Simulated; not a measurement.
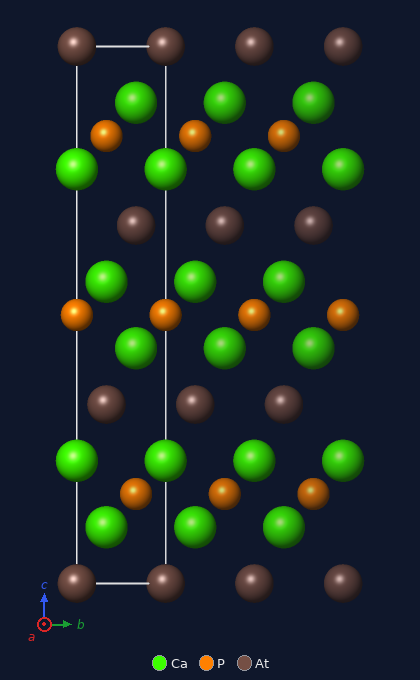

The picture looks along a close-packed row of the hexagonal mesh; c points upwards. Every atom sits on one of the three columns of the mesh; call them A, B, C in the order in which they first turn up. The sequence starts with the first layer at or above the cell's origin.

System Ca₂PAt; source of the atomic positions: the end point of a relaxation at fixed volume with the program, DFT LDA, scalar-relativistic, plane waves, PAW; the starting structure was generated, so it need not be a known form of this composition.

Give the sequence of layers in one repeat, with element and column.

Answer. At(A) – Ca(B) – P(C) – Ca(A) – At(B) – Ca(C) – P(A) – Ca(B) – At(C) – Ca(A) – P(B) – Ca(C) (twelve layers in 22.27 Å).

The LDA fixed-volume relaxation behind this (4 atoms in its input) took 28 s on 4 threads (processor not recorded). The program was a development build.
